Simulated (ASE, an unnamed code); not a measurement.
## A ladder of settings on 1/2<110> screw dislocation dipole in ZrC (520 atoms)

Aim: see how far forces, energy and pressure of 1/2<110> screw dislocation dipole in ZrC (520 atoms) move when the settings change, and what each change costs. A setting counts as converged where the r.m.s. difference of forces stays under 1 % of the r.m.s. force.

Main program and level: unnamed code; Kohn-Sham DFT, PBE, PAW (set soft_2), plane waves.

**1. The starting structure**

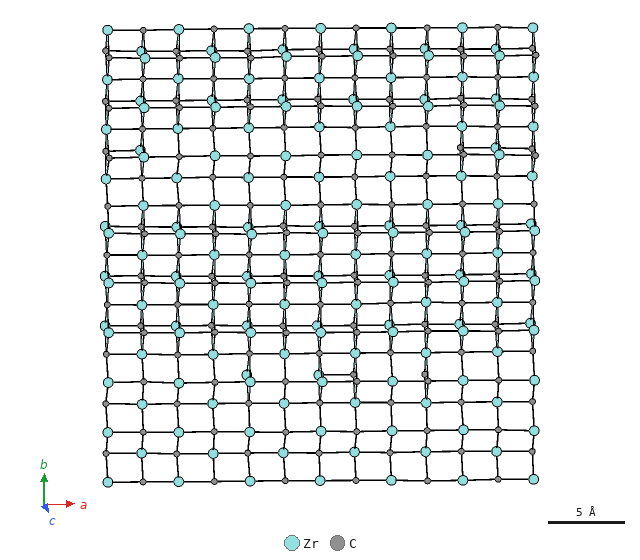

The cell as given, in part (zirconium light teal, carbon grey). Drawn is a stretch of 28 Å of the 61 Å that the cell measures along a and a slice 4 Å thick, seen along the normal of the ab plane.

The cell holds 520 atoms: 260 Zr and 260 C. Its edges and angles: a = 61.074 Å, b = 33.261 Å, c = 3.322 Å, α = 92.9°, β = 90.0°, γ = 90.0°. It derives from ZrC (rock-salt). Rock-salt ZrC (a = 4.698 Å), x, y, z along [001], [110], [1-10], 13 x 10 x 1 period; two opposite 1/2<110> screw dislocations along z, half a cell apart on one glide plane, laid by the isotropic elastic field summed over images, cell tilted by half the Burgers vector; not relaxed, displaced by a Gaussian of 0.02 Å.

Limits known from the start: The cell is under 6 Å thick along one periodic direction, so every atom has periodic images of itself close by, which move with it. The host structure and its lattice constant were typed by rule, without a check against the phase diagram.

**2. Plane-wave single point**

This run is the reference for what follows, at a cutoff of 420 eV.

Contents of input.yaml:

```yaml
crystal:
  lattice:
    - [61.074, 0.0, 0.0]
    - [0.0, 33.21988, -1.661]
    - [0.0, 0.0, 3.32199]
  atoms:
    - { symbol: Zr, position: [0.96207, 0.04963, 0.69563] }
    - { symbol: C, position: [0.96119, 0.10052, 0.19113] }
    - { symbol: Zr, position: [0.96211, 0.14954, 0.71215] }
    - { symbol: C, position: [0.96146, 0.20088, 0.20377] }
    - { symbol: Zr, position: [0.96143, 0.24977, 0.72682] }
    - { symbol: C, position: [0.96118, 0.2999, 0.21783] }
    - { symbol: Zr, position: [0.96155, 0.35035, 0.71812] }
    - { symbol: C, position: [0.96191, 0.40054, 0.22735] }
    - { symbol: Zr, position: [0.96183, 0.44959, 0.72059] }
    - { symbol: C, position: [0.96123, 0.49984, 0.22027] }
    - { symbol: Zr, position: [0.96131, 0.54976, 0.70707] }
    - { symbol: C, position: [0.96126, 0.5996, 0.20442] }
    - { symbol: Zr, position: [0.96117, 0.65014, 0.70812] }
    - { symbol: C, position: [0.96178, 0.69988, 0.18683] }
    - { symbol: Zr, position: [0.96129, 0.75102, 0.68867] }
    - { symbol: C, position: [0.96133, 0.80011, 0.19805] }
    - { symbol: Zr, position: [0.96158, 0.85037, 0.68682] }
    - { symbol: C, position: [0.96142, 0.89931, 0.18378] }
    - { symbol: Zr, position: [0.96147, 0.95035, 0.69452] }
    - { symbol: C, position: [0.96184, 0.00017, 0.19913] }
    - { symbol: Zr, position: [0.92283, 0.00075, 0.19433] }
    - { symbol: C, position: [0.92298, 0.05029, 0.69725] }
    - { symbol: Zr, position: [0.92345, 0.10092, 0.21836] }
    - { symbol: C, position: [0.92262, 0.14913, 0.70847] }
    - { symbol: Zr, position: [0.92313, 0.20053, 0.2208] }
    - { symbol: C, position: [0.92241, 0.24982, 0.72922] }
    - { symbol: Zr, position: [0.92315, 0.30046, 0.22739] }
    - { symbol: C, position: [0.92301, 0.35011, 0.73319] }
    - { symbol: Zr, position: [0.92314, 0.40007, 0.22641] }
    - { symbol: C, position: [0.9232, 0.45007, 0.73428] }
    - { symbol: Zr, position: [0.92347, 0.50011, 0.21958] }
    - { symbol: C, position: [0.92287, 0.55025, 0.71448] }
    [... 482 atom lines left out ...]
    - { symbol: Zr, position: [0.00012, 0.69948, 0.19053] }
    - { symbol: C, position: [0.99966, 0.75001, 0.69318] }
    - { symbol: Zr, position: [3.0e-05, 0.79928, 0.17804] }
    - { symbol: C, position: [0.99975, 0.84953, 0.69151] }
    - { symbol: Zr, position: [0.9999, 0.89989, 0.18718] }
    - { symbol: C, position: [0.00036, 0.95099, 0.69392] }
kpoints:
  mp_grid: { grid: [1, 1, 5] }
hamiltonian:
  xc: pbe
scf:
  occupations: { method: fermi_dirac, width: 0.025 }
output:
  forces: true
  stress: true
  populations: intrinsic
  dos:
    method: { smearing: { sigma: 0.08 } }
    de: 0.1
    projected: { site_lists: { C: [C], Zr: [Zr] } }
  eigenvalues: true
  write_density: true
  write_potential: true
  volumetric_format: npy
```

Command:

```sh
$ dft run input.yaml --threads 32 --pin off --max-ram 143360MiB --backend cuda --events-out ev --progress --plain --runs-dir out
```

Numbers of over 12 decimals in the logs are rounded to 6 here.

Output:

```text
Engine: dft, aarch64-unknown-linux-gnu
Pseudopotentials: kind: paw
Pseudopotential: Zr, paw, valence charge 12, recommended cutoff 420 eV (normal), Zr.paw
Pseudopotential: C, paw, valence charge 4, recommended cutoff 420 eV (normal), C.paw
Functional definition: PBE
  parameter kappa = 0.804
  parameter beta = 0.066725
  exchange = pbe_x(kappa = kappa, mu = beta*pi^2/3)
  correlation = pbe_c(beta = beta)
GPU FFT provider: cuFFT
GPU libraries: cuBLAS 13.8.1, cuFFT 12.4.0, cuSOLVER 12.3.2
GPU matrix products: emulated (plane waves: as basis.precision tells), large ones in fixed point in workspaces of 1.00 GiB
Crystal: 520 atoms, lattice volume = 6739.889 Å³
Basis set: ecut = 420 eV, 132331 PW (Γ), exchange–correlation on 864×450×48 points (8 copies of the dense FFT grid, shifted against one another)
Bands: 2600, of which v1, the nominal top of the filled ones, is band 2080 counted from 1 (2079 counted from 0)
Symmetry: 1 space group operations
Space group: P1 (ITA 1), of the structure as read, at distance tolerance 1.9e-4 Å
k-points: 3 of 5 (time reversal used)
Non-local potential: Zr, projectors of the file, l = 0: 3, l = 1: 2, l = 2: 2, l = 3: 2
Non-local potential: C, projectors of the file, l = 0: 2, l = 1: 2, l = 2: 1
PAW form: soft (Blöchl's): semilocal exchange-correlation on the pseudo side does not see the compensation charge
PAW one-centre angular grid: Zr, 590 points (default); XC on 64 Gauss nodes
PAW one-centre angular grid: C, 110 points (default); XC on 64 Gauss nodes
Initial density: superposition of atomic densities (neutral atoms: chi_scale 0, normalization atom), corrected by the library's trained network
Initial wavefunctions: pseudopotential atomic-orbital guess
GPU buffer pool allocated for 2332800 grid points (all kernels)
GPU transforms: local potential and band sums: pruned to the plane-wave sphere, on 432×225×24
Functional: x = pbe(κ = 0.804, μ = 0.219515), c = pbe(β = 0.066725)
SCF iter   1: F=—  HF=-1153458.480273 eV  |F-HF|=—  |Δ(HF+E_count)|=         —  Δρ=2.52e-3  dr2=6.75e0  ethr=1.77e-3  ⟨swp⟩=4.0  Hψ=25225  notcnv=0  defer=844
preconditioner: auto → Kerker (q_TF=auto, 2.517 Å⁻¹)  [metal: Δε(μ)=0.012 eV  Ē_g=16.553 eV  σ=0.025 eV  W_gap=0.11  n_scr=1918 (ndim 8)  ℏωp=27.3 eV  f_vac=0.000  D(μ)=75.38/eV (n_scr^D=328)]
SCF iter   2: F=—  HF=-1153458.218759 eV  |F-HF|=—  |Δ(HF+E_count)|=   2.62e-1  Δρ=1.26e-3  dr2=2.56e0  ethr=1.62e-4  ⟨swp⟩=1.0  Hψ=8970  notcnv=0  defer=1331
SCF iter   3: F=—  HF=-1153458.179233 eV  |F-HF|=—  |Δ(HF+E_count)|=   3.95e-2  Δρ=5.61e-4  dr2=9.03e-1  ethr=6.16e-5  ⟨swp⟩=1.3  Hψ=6451  notcnv=0  defer=1337
SCF iter   4: F=—  HF=-1153458.165573 eV  |F-HF|=—  |Δ(HF+E_count)|=   1.37e-2  Δρ=3.28e-4  dr2=1.17e-1  ethr=2.17e-5  ⟨swp⟩=1.3  Hψ=6433  notcnv=0  defer=1337
SCF iter   5: F=—  HF=-1153458.164688 eV  |F-HF|=—  |Δ(HF+E_count)|=   8.85e-4  Δρ=2.04e-4  dr2=3.15e-2  ethr=2.81e-6  ⟨swp⟩=2.0  Hψ=8641  notcnv=0  defer=1337
SCF iter   6: F=—  HF=-1153458.159482 eV  |F-HF|=—  |Δ(HF+E_count)|=   5.21e-3  Δρ=6.50e-5  dr2=2.46e-3  ethr=7.57e-7  ⟨swp⟩=1.7  Hψ=6595  notcnv=0  defer=1337
SCF iter   7: F=—  HF=-1153458.159403 eV  |F-HF|=—  |Δ(HF+E_count)|=   7.91e-5  Δρ=2.66e-5  dr2=9.52e-4  ethr=5.92e-8  ⟨swp⟩=2.0  Hψ=8858  notcnv=0  defer=1337
SCF iter   8: F=—  HF=-1153458.159361 eV  |F-HF|=—  |Δ(HF+E_count)|=   4.15e-5  Δρ=1.06e-5  dr2=1.08e-4  ethr=2.29e-8  ⟨swp⟩=2.0  Hψ=7456  notcnv=0  defer=1337
SCF iter   9: F=—  HF=-1153458.169895 eV  |F-HF|=—  |Δ(HF+E_count)|=   1.05e-2  Δρ=6.89e-6  dr2=3.02e-5  ethr=2.60e-9  ⟨swp⟩=1.7  Hψ=7966  notcnv=0  defer=1385
SCF iter  10: F=—  HF=-1153458.169882 eV  |F-HF|=—  |Δ(HF+E_count)|=   1.28e-5  Δρ=3.23e-6  dr2=4.01e-6  ethr=7.26e-10  ⟨swp⟩=2.0  Hψ=11867  notcnv=0  defer=1385
SCF iter  11: F=—  HF=-1153458.169882 eV  |F-HF|=—  |Δ(HF+E_count)|=   3.28e-8  Δρ=9.66e-7  dr2=1.16e-6  ethr=9.64e-11  ⟨swp⟩=2.0  Hψ=7216  notcnv=0  defer=1385
SCF iter  12: F=—  HF=-1153458.169882 eV  |F-HF|=—  |Δ(HF+E_count)|=   2.07e-8  Δρ=6.75e-7  dr2=3.23e-7  ethr=2.79e-11  ⟨swp⟩=2.0  Hψ=8649  notcnv=0  defer=1385
SCF iter  13: F=—  HF=-1153458.169882 eV  |F-HF|=—  |Δ(HF+E_count)|=   1.72e-8  Δρ=2.88e-7  dr2=1.32e-7  ethr=2.40e-12  ⟨swp⟩=13.7  Hψ=47176  notcnv=0
SCF iter  14: F=-1153458.169882 eV  HF=-1153458.169882 eV  |F-HF|=1.47e-8  |Δ(HF+E_count)|=  4.66e-10  Δρ=1.28e-7  dr2=1.60e-8  ethr=2.40e-12  ⟨swp⟩=6.0  Hψ=34705  notcnv=0
SCF 1 converged in 14 iterations: F = -1153458.169882 eV  dr2 = 1.60e-8
  greatest PAW one-centre occupation: 0.996 electrons in one spin orbital (limit 2), on the Zr atom at site 370 (counted from 0), in its partial waves of l = 0
SCF converged after 14 iterations
Free energy (F): -1153458.169882 eV
Harris-Foulkes:  -1153458.169882 eV  (|F-HF|=1.47e-8)
Internal energy: -1153458.017901 eV  (E = F + TS)
E sigma→0 (E₀):  -1153458.093891 eV
Entropy (-TS):   -0.151982 eV (-0.292 meV/atom)
Fermi energy:    14.907610 eV
--- Per-component energies (eV) ---
  E_band       = -12541.274764
  E_kinetic    = 110000.039705
  E_local      = -155130.903399  (includes V_loc(G=0)·N_el)
  E_nonlocal   = 27174.637790
  E_hartree    = 46703.294676
  E_xc         = -55005.627892
  E_vxc        = -65765.664391  (∫ρ·V_xc dr)
  E_paw        = -793535.270879  (= ΣΔE_a)
  E_vpaw       = -22225.982927  (= ΣTr[D̂ρ^β])
  E_aug_tail   = 0.008282  (compensation charges beyond the density's cutoff)
  E_ewald      = -333664.196182
  E_smearing   = -0.151982  (= −TS)
  E_closure    = 0.000000  (closes the sum)
  Σ components = -1153458.169882   (vs F -1153458.169882, Δ=0.00e0)
--- Forces (eV/Å), atoms counted from 1 ---
[... 520 lines of forces left out ...]
  max |Σ_I F_I| component: 6.69e-6 eV/Å
--- Stress (GPa, compression-positive) ---
        2.078443       0.010538      -0.004277
        0.010538       3.976314      -0.008737
       -0.004277      -0.008737       3.453686
  P = ⅓ Tr σ = 3.1695 GPa (31.695 kbar)
--- Band table (eV) ---
[... left out ...]
--- intrinsic populations: 520 sites ---
  site symbol       q [e]
[... 520 lines, one an atom, left out ...]
  spilling = 0.000000 (of n_electrons = 4160.000000)
```

Elapsed: 64 s, on 1 × NVIDIA GB200 with 32 threads of Arm Neoverse V2, shared host; peak memory 18 GiB.

That memory is the host's. Forces of this run were stored rounded, and per-atom blocks of the log weren't kept.

The program notes that it cut back its plan to fit the GPU's memory and it cut back its work space to fit the memory limit.

The run gave:

```yaml
free_energy: -1153458.1699 eV
free_energy_per_atom: -2218.1888 eV/atom
scf_cycles: 14
pressure: 3.169 GPa
r_m_s_force_component: 0.43 eV/Å
longest_force: 4.862 eV/Å
fermi_energy: 14.91 eV
levels_partly_filled_by_over_2_per_cent: 28
```

The r.m.s. force component of 0.43 eV/Å and the pressure of 3.2 GPa set the scale for the differences below.

**3. Γ point alone**

Γ alone is the cheapest sampling; it is sound only if the cell is large enough.

input.yaml, the sections that differ from step 2:

```yaml
kpoints:
  mp_grid: { grid: [1, 1, 1] }
output:
  forces: true
  stress: true
  populations: true
  dos:
    method: { smearing: { sigma: 0.08 } }
    de: 0.1
    projected: { site_lists: { C: [C], Zr: [Zr] } }
  eigenvalues: true
# crystal, hamiltonian, scf: as in step 2
```

Output:

```text
[...]
device memory: the entry about to start is reckoned to put 41.8 GiB on a device that reports 182.5 GiB free
GPU FFT provider: cuFFT
GPU libraries: cuBLAS 13.8.1, cuFFT 12.4.0, cuSOLVER 12.3.2
[...]
Crystal: 520 atoms, lattice volume = 6739.889 Å³
Basis set: ecut = 420 eV, 132331 PW (Γ), exchange–correlation on 864×450×48 points (8 copies of the dense FFT grid, shifted against one another)
Bands: 2600, of which v1, the nominal top of the filled ones, is band 2080 counted from 1 (2079 counted from 0)
Symmetry: 1 space group operations
[...]
k-points: 1
[...]
GPU buffer pool allocated for 2332800 grid points (all kernels)
[...]
SCF iter   1: F=—  HF=-1153151.431207 eV  |F-HF|=—  |Δ(HF+E_count)|=         —  Δρ=3.30e-2  dr2=9.28e1  ethr=1.77e-3
[...]
SCF iter  10: F=-1153144.223093 eV  HF=-1153144.223093 eV  |F-HF|=2.61e-8  |Δ(HF+E_count)|=   1.67e-7  Δρ=3.36e-7  dr2=2.99e-8  ethr=2.40e-12
SCF 1 converged in 10 iterations: F = -1153144.223093 eV  dr2 = 2.99e-8
[...]
SCF converged after 10 iterations
Free energy (F): -1153144.223093 eV
[...]
Internal energy: -1153143.774795 eV  (E = F + TS)
E sigma→0 (E₀):  -1153143.998944 eV
Entropy (-TS):   -0.448299 eV (-0.862 meV/atom)
Fermi energy:    15.129121 eV
[...]
--- Forces (eV/Å), atoms counted from 1 ---
[... 520 lines of forces left out ...]
  max |Σ_I F_I| component: 3.68e-6 eV/Å
--- Stress (GPa, compression-positive) ---
        7.735709       0.007895      -0.007361
        0.007895     -29.211325       0.010352
       -0.007361       0.010352      45.141636
  P = ⅓ Tr σ = 7.8887 GPa (78.887 kbar)
--- Band table (eV) ---
[... left out ...]
--- Löwdin populations: 520 sites ---
  site symbol       q [e]
[... 520 lines, one an atom, left out ...]
  spilling = 0.002793 (of n_electrons = 4160.000000)
```

Elapsed: 11 s, on 1 × NVIDIA GB200 with 32 threads; peak memory 5.4 GiB.

That memory is the host's; the program planned up to 41.8 GiB on the GPU.

Forces differ from the reference by 386 meV/Å r.m.s., 90 % of their size, far over a tolerance of 1 %; the energy by +604 meV/atom and the pressure by +4.7 GPa. The setting is coarser than the default on purpose.

**4. Support functions low**

The cell is solved in localised support functions. The level low gives here a grid of 270×150×18 points and a radius of 3.64 Å.

This step: Kohn-Sham DFT, PBE, PAW (set soft_2), localised support functions (low) (unnamed code).

input.yaml, the sections that differ from step 3:

```yaml
kpoints:
  mp_grid: { grid: [1, 1, 5] }
scf:
  occupations: { method: fermi_dirac, width: 0.025 }
  eigensolver: { kind: { support_functions: { accuracy: low } } }
  max_iter: 150
output:
  forces: true
  stress: true
  eigenvalues: true
# crystal, hamiltonian: as in step 3
```

Output:

```text
Warning: scf.eigensolver.kind.support_functions: disabling space-group detection — the functions' gradient is summed over unrotated k-points, so no spatial operation reduces the k-mesh or symmetrises the density; time reversal is kept, so that k and −k are solved as one point where they differ and the mesh holds both, and exact exchange and, on two spinor components, a DFT+U term hold to it where the run has them: [...]
settings of this run that can trade accuracy for cost: scf.eigensolver.kind.support_functions; scf.eigensolver.kind.support_functions.accuracy: low [...]
[...]
GPU FFT provider: cuFFT
GPU libraries: cuBLAS 13.8.1, cuFFT 12.4.0, cuSOLVER 12.3.2
[...]
Crystal: 520 atoms, lattice volume = 6739.889 Å³
Basis set: ecut = 420 eV, 132331 PW (Γ), exchange–correlation on 864×450×48 points (8 copies of the dense FFT grid, shifted against one another)
Bands: 2496, of which v1, the nominal top of the filled ones, is band 2080 counted from 1 (2079 counted from 0)
Symmetry: 1 space group operations
k-points: 3 of 5 (time reversal used)
[...]
GPU buffer pool allocated for 2332800 grid points (all kernels)
Eigensolver: Support functions (low, 270×150×18 points, laid for a spacing of at most 0.228497 Å, radius 3.641227 Å, 2 species' potentials softened for the grid, 2 wholly corrected for its errors in the mean over positions, 2 with the egg-box correction, energy correction by stochastic trace)
[...]
SCF iter   1: F=—  HF=-1153452.273644 eV  |F-HF|=—  |Δ(HF+E_count)|=         —  Δρ=9.50e-2  dr2=8.72e2  ethr=1.00e-1
[...]
SCF iter  10: F=—  HF=-1153458.782861 eV  |F-HF|=—  |Δ(HF+E_count)|=   2.36e-2  Δρ=2.16e-5  dr2=6.03e-5  ethr=1.64e-8
SCF iter  11: F=-1153458.800847 eV  HF=-1153458.800853 eV  |F-HF|=6.92e-6  |Δ(HF+E_count)|=   1.80e-2  Δρ=3.81e-6  dr2=7.77e-6  ethr=1.45e-9
SCF 1 converged in 11 iterations: F = -1153459.017414 eV  dr2 = 7.77e-6
[...]
SCF converged after 11 iterations
Stability not checked: this state was not tested for a lower state beside it, because the mixer in use, unlike msr1, does not test its closes by its own steps (another_mixer; see scf.mixing.algorithm and scf.lower_state_search)
Free energy (F): -1153459.017414 eV
[...]
Internal energy: -1153458.865628 eV  (E = F + TS)
E sigma→0 (E₀):  -1153458.941521 eV
Entropy (-TS):   -0.151786 eV (-0.292 meV/atom)
Fermi energy:    14.907541 eV
[...]
Σ components = -1153459.017414   (vs F -1153459.017414, Δ=0.00e0)
--- Forces (eV/Å), atoms counted from 1 ---
[... 520 lines of forces left out ...]
  max |Σ_I F_I| component: 1.94e-2 eV/Å
--- Stress (GPa, compression-positive) ---
        2.081857       0.010626      -0.004178
        0.010626       3.981933      -0.009166
       -0.004178      -0.009165       3.459058
  P = ⅓ Tr σ = 3.1743 GPa (31.743 kbar)
--- Band table (eV) ---
[... left out ...]
```

Run time: 40 s. Hardware: 1 × NVIDIA GB200 with 32 threads; peak memory 2.9 GiB; 69 s of CPU time.

That memory is the host's; the program planned up to 25.6 GiB on the GPU.

The program notes that the band table was not solved further than the SCF left it and it switched symmetry off.

Keys that differ from the reference: support_functions.accuracy = "low" and scf.max_iter = 150.

Forces differ from the reference by 0.60 meV/Å r.m.s., 0.14 % of their size, well within a tolerance of 1 %; the energy by -1.6 meV/atom.

**5. Cutoff 200 eV**

The basis is cut, and this run measures the price in accuracy. It goes from 420 to 200 eV.

This step: Kohn-Sham DFT, PBE, PAW (set soft_2), plane waves (unnamed code).

input.yaml, the sections that differ from step 4:

```yaml
scf:
  occupations: { method: fermi_dirac, width: 0.025 }
output:
  forces: true
  stress: true
  populations: intrinsic
  dos:
    method: { smearing: { sigma: 0.15 } }
    de: 0.1
    projected: { site_lists: { C: [C], Zr: [Zr] } }
  eigenvalues: true
basis:
  ecutwfc: "200 eV"
# crystal, kpoints, hamiltonian: as in step 4
```

Output:

```text
Warning: basis.ecutwfc = 200 eV is below the records' recommended 420 eV, and the density's cutoff is lower with it unless basis.ecutrho_ratio is high enough to keep the records' density cutoff: compare with a run at a higher cutoff
[...]
GPU FFT provider: cuFFT
GPU libraries: cuBLAS 13.8.1, cuFFT 12.4.0, cuSOLVER 12.3.2
[...]
Crystal: 520 atoms, lattice volume = 6739.889 Å³
Basis set: ecut = 200 eV, 43159 PW (Γ), exchange–correlation on 576×320×32 points (8 copies of the dense FFT grid, shifted against one another)
Bands: 2600, of which v1, the nominal top of the filled ones, is band 2080 counted from 1 (2079 counted from 0)
Symmetry: 1 space group operations
[...]
k-points: 3 of 5 (time reversal used)
[...]
GPU buffer pool allocated for 737280 grid points (all kernels)
[...]
SCF iter   1: F=—  HF=-1152781.677610 eV  |F-HF|=—  |Δ(HF+E_count)|=         —  Δρ=4.71e-2  dr2=7.99e1  ethr=1.77e-3
[...]
SCF iter  14: F=-1152763.338210 eV  HF=-1152763.338210 eV  |F-HF|=6.98e-9  |Δ(HF+E_count)|=   1.14e-8  Δρ=2.12e-7  dr2=8.85e-9  ethr=2.40e-12
SCF 1 converged in 14 iterations: F = -1152763.338210 eV  dr2 = 8.85e-9
[...]
SCF converged after 14 iterations
Free energy (F): -1152763.338210 eV
[...]
Internal energy: -1152763.184129 eV  (E = F + TS)
E sigma→0 (E₀):  -1152763.261169 eV
Entropy (-TS):   -0.154081 eV (-0.296 meV/atom)
Fermi energy:    15.081088 eV
[...]
--- Forces (eV/Å), atoms counted from 1 ---
[... 520 lines of forces left out ...]
  max |Σ_I F_I| component: 2.08e-4 eV/Å
--- Stress (GPa, compression-positive) ---
       -4.049629       0.007996      -0.002914
        0.007996      -1.405034      -0.012671
       -0.002914      -0.012671      -2.157318
  P = ⅓ Tr σ = -2.5373 GPa (-25.373 kbar)
--- Band table (eV) ---
[... left out ...]
--- intrinsic populations: 520 sites ---
  site symbol       q [e]
[... 520 lines, one an atom, left out ...]
  spilling = 0.000000 (of n_electrons = 4160.000000)
```

Wall time 23 s (1 × NVIDIA GB200 with 32 threads); peak memory 11 GiB.

That memory is the host's; the program planned up to 120 GiB on the GPU.

The program notes that the cutoff lies under the one recommended for these potentials.

Forces differ from the reference by 74 meV/Å r.m.s., 17 % of their size, far over a tolerance of 1 %; the energy by +1336 meV/atom and the pressure by -5.7 GPa. The setting is coarser than the default on purpose.

(Part 1 of 2 ends here.)

[Logs are printed without paths, hosts, clocks, repeated set-up lines and the standing remarks that a program may print on its own settings, such as how far it seeks lower states.]

[Hosts, paths, dates, database ids (printed as entryN), source tags and the programs' standing remarks are cut or masked in the printed files.]
